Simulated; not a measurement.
# MgH₂: infrared lines

MgH₂ (space group P3̄m1, No. 164), with a = 2.970 Å and c = 4.186 Å. Zone-centre modes computed with LDA by linear response (a plane-wave cutoff of 1034 eV and 9 × 9 × 6 k-points). Each line is drawn with a width of 6 cm⁻¹, chosen for the plot; the lines are those of transverse modes, and the longitudinal ones of polar modes lie higher.

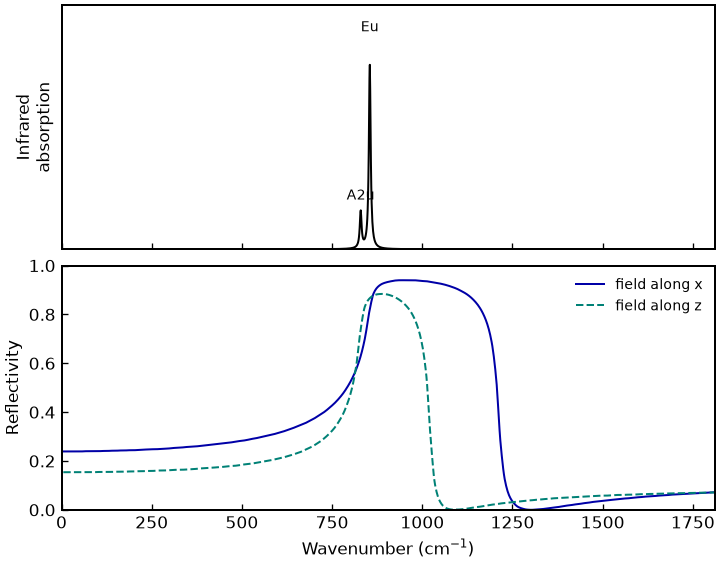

The primitive cell has three atoms, so there are 6 optical modes at the zone centre; they fall on four frequencies. In the infrared spectrum the Eu mode at 854.4 cm⁻¹ stands out. With the field along x more than 80 % of the light is reflected from about 850 to 1170 cm⁻¹: the reststrahlen band. The reflectivity treats each mode as an oscillator whose damping is assumed to be 2 % of its frequency.

| frequency (cm⁻¹) | modes | symmetry | infrared (strongest = 100) |
| --- | --- | --- | --- |
| 829.2 | 1 | A2u | 20 |
| 854.4 | 2 | Eu | 100 |
| 1036.6 | 1 | A1g | 0 |
| 1100.5 | 2 | Eg | 0 |

The structure was drawn up for calculations; no measured crystal of this kind stands behind it.

Cost of the run (DFPT phonons, LDA, MgH2, 3 atoms, k-mesh 9×9×6, cutoff 1034 eV): 12 s of wall time on 4 threads of Intel Xeon 6975P-C (Granite Rapids), shared host.
